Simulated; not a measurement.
# Cl3FGe···NH3: what the fields show

Input file:

```
crystal:
  periodic: [false, false, false]
  atoms:
    - { symbol: Ge, position_ang: [0.0, 0.0, 0.0] }
    - { symbol: F, position_ang: [0.0, 0.0, 2.03] }
    - { symbol: Cl, position_ang: [2.0935, 0.0, -0.7393] }
    - { symbol: Cl, position_ang: [-1.0456, 1.8115, -0.7393] }
    - { symbol: Cl, position_ang: [-1.0456, -1.8115, -0.7393] }
    - { symbol: "N", position_ang: [-2.0973, 0.0, 0.6969] }
    - { symbol: H, position_ang: [-2.8173, -0.6071, 0.2106] }
    - { symbol: H, position_ang: [-2.3831, 0.6071, 1.5174] }
    - { symbol: H, position_ang: [-1.2303, 0.0, 1.7808] }
basis:
  gaussian: { orbitals: def2-SVP }
hamiltonian:
  xc: pbe0
  dispersion: d4
relax:
  f_tol: 0.15
  max_steps: 25
  restrain:
    - { distance: [0, 5], at: 3.11, k: 30.0 }
    - { distance: [8, 1], at: 2.12, k: 30.0 }
    - { distance: [0, 1], at: 1.68, k: 30.0 }
    - { distance: [8, 5], at: 1.06, k: 30.0 }
output:
  orbitals: {}
```

Run with:

```sh
dft run input.yaml --threads 4 --pin off --max-ram 5120MiB --backend cpu --events-out ev --progress --plain --runs-dir out
```

The fields are those of the run's last geometry, not of the input's.

Not at a stationary point (largest force 0.9 eV/Å).

Computed with an electronic-structure code, RKS PBE0-D4/def2-SVP.

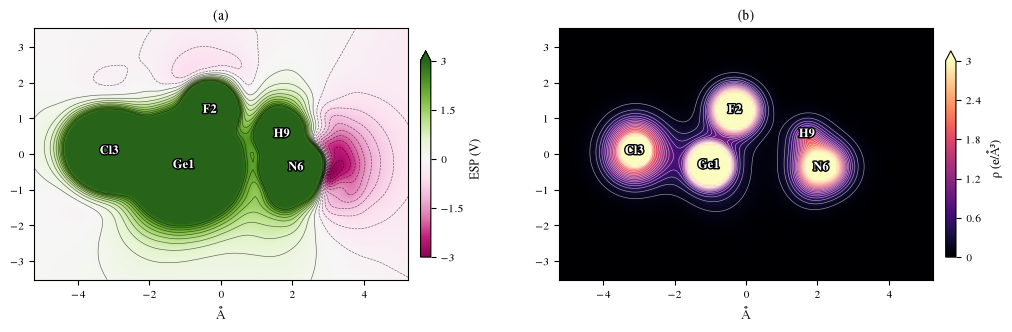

Figure 1. (a) electrostatic potential; (b) electron density on the plane of atoms F2, Ge1 and Cl3.

Q: What does the map show?

A: The section cuts through Ge, F, Cl, N and H sites.
Ge1···N6 (3.12 Å): the density falls to about 0.08 e/Å³ on the way.
Ge–F (1.70 Å): ρ at the midpoint is about 0.99 e/Å³.
Ge–Cl (2.13 Å): ρ is about 0.78 e/Å³ halfway.
N–H (1.03 Å): ρ is about 2.7 e/Å³ halfway.
Outside the dense part of the complex the potential is most negative (−2.8 V) near N6.

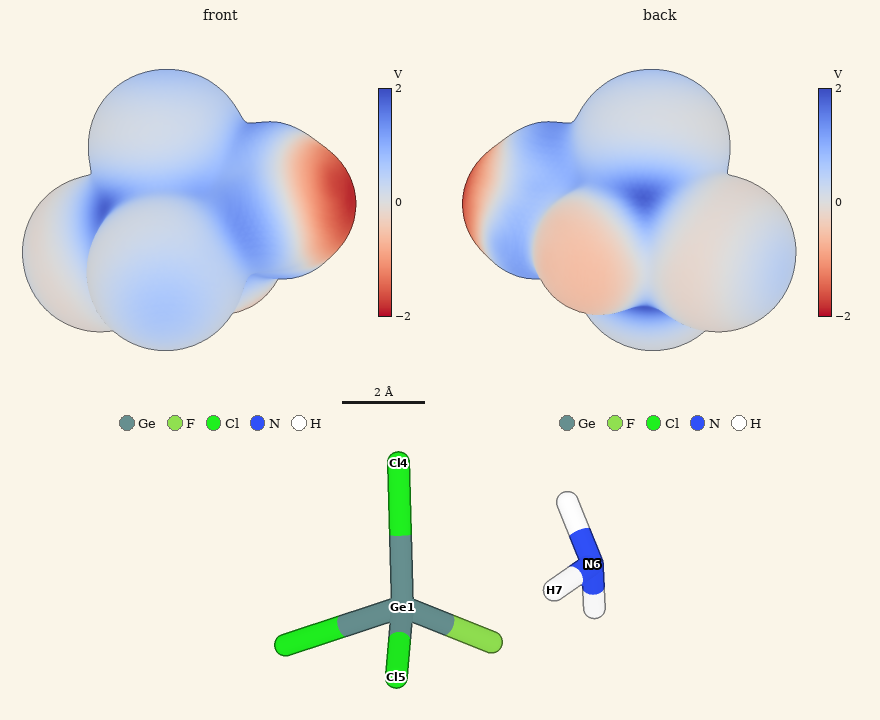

Figure 2. The electrostatic potential painted on the density surface at 0.002 e/bohr³, seen from the front and from behind; the colour scale runs from red (negative) to blue (positive). The bare structure is drawn below in the same view.

Q: Which sites attract a positive test charge, and which a negative one?

A: A positive charge is drawn to the negative regions and a negative charge to the positive ones. The most negative region (about −1.8 V) lies over N6, the most positive (about +1.7 V) over Ge1. Cl3 shows a σ-hole: about +0.4 V at the tip opposite its bond, against about −0.1 V on its flanks. N6 is a likely acceptor of a hydrogen bond.

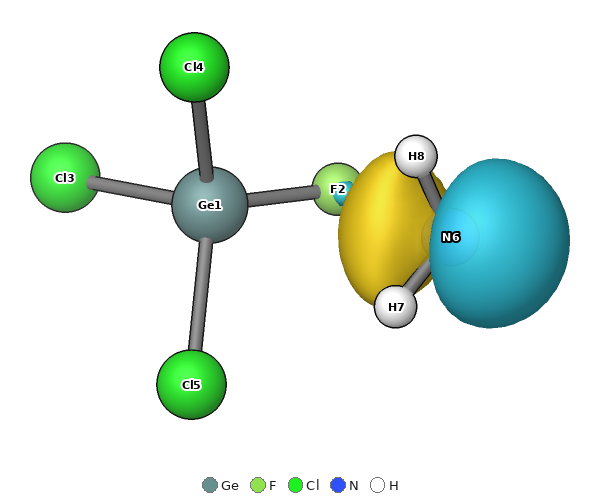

Figure 3. The HOMO at ±0.2 Å⁻³ᐟ² (yellow and cyan are the two phases), seen at a tilt.

Q: Where does this orbital lie, and at what energy?

A: Its weight (Hirshfeld) is mainly on N6 (about 75 %); largely a lone pair of N6. Its energy is −7.37 eV.

Timing: the PBE0-D4/def2-SVP relaxation behind this (9 atoms in its input) took 28 s (wall time) on 4 threads of Arm Neoverse V2, with a peak memory of 0.38 GiB. The host was shared, and the program was a development build.
